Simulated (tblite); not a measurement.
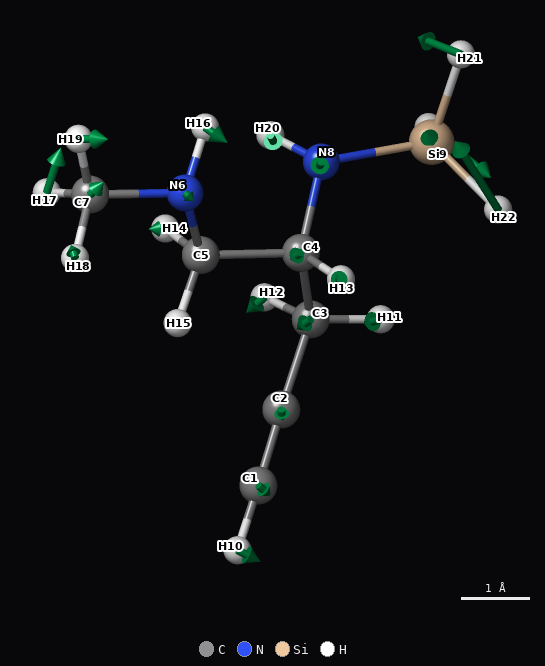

A relaxation of C6H14N2Si. The starting structure is drawn; green arrows show the displacements, at their true length. The two geometries are superimposed by the best rigid fit.

The picture is a ball-and-stick view, seen at a tilt.

Method: GFN2-xTB geometry optimisation, gas phase in tblite 0.8.0. 

Atoms of which element are displaced furthest, and by how much?

Hydrogen: up to 1.76 Å, against 0.38 Å for nitrogen.

What did the optimiser do to the structure, and how much energy did it gain?

An H atom moves most after the best rigid fit: 1.76 Å. Largest moves by element: H 1.76 Å, N 0.38 Å, Si 0.36 Å, C 0.34 Å. Some distances before and after: H–N 1.061 → 1.010 Å, N–Si 1.766 → 1.717 Å, H–Si 1.497 → 1.461 Å, C–C 1.232 → 1.197 Å. Among the angles between lasting bonds that change: C–N–Si 115.7° → 124.2°, N–Si–H 114.5° → 106.1°, H–Si–H 106.6° → 113.6°. Groups turn about C–N by about 25°. After 125 geometry steps the energy has fallen by 63.4 kJ/mol. Cost: 2 s on 1 thread of Arm Neoverse N1, with other jobs on the host.
